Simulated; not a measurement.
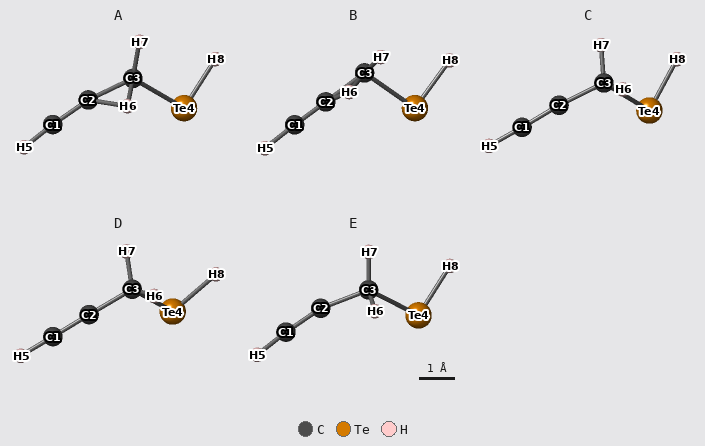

5 geometries from one relaxation of C3H4Te, in shuffled order. The picture is a ball-and-stick view, seen from a free direction.

The run was meant to prepare an end point of a later path (hydrogen shift) calculation, from a guessed geometry; whether the relaxed structure still is that end point isn't judged here.

These are results of an electronic-structure code, RKS PBE-D4/def2-SVP, not measurements. (no spin polarisation; force threshold 0.02 eV/Å; at most 50 steps)

Order the frames from highest to lowest energy.

B, A, E, C, D. They are steps 0, 3, 5, 8, 16, at +4.592 eV, +2.181 eV, +0.542 eV, +0.046 eV relative to the last. The atom that moves furthest after the best rigid fit is H6 (1.18 Å). By element the largest moves are H 1.18 Å, C 0.53 Å, Te 0.33 Å. Among the contacts that change: C2–H6 1.090 → 2.123 Å, C3–H6 1.348 → 1.107 Å, C3–Te4 2.081 → 2.225 Å, C1–C2 1.143 → 1.224 Å. Bonds break: C2–H6 (1.09 → 2.12 Å). Among the angles between lasting bonds that change: C2–C3–H6 45.9° → 112.0°, H6–C3–H7 66.3° → 109.5°, Te4–C3–H6 118.4° → 106.7°. After 15 accepted moves (16 points after the start) the energy has fallen by 4.592 eV. The largest force component goes from 9.7 to 0.0095 eV/Å. The line search rejected the trial step at point 13 of the run, counted from 0. Cost: 11 s on 2 threads of Intel(R) Xeon(R) 6975P-C (Granite Rapids), on a shared host, peak memory 0.14 GiB.
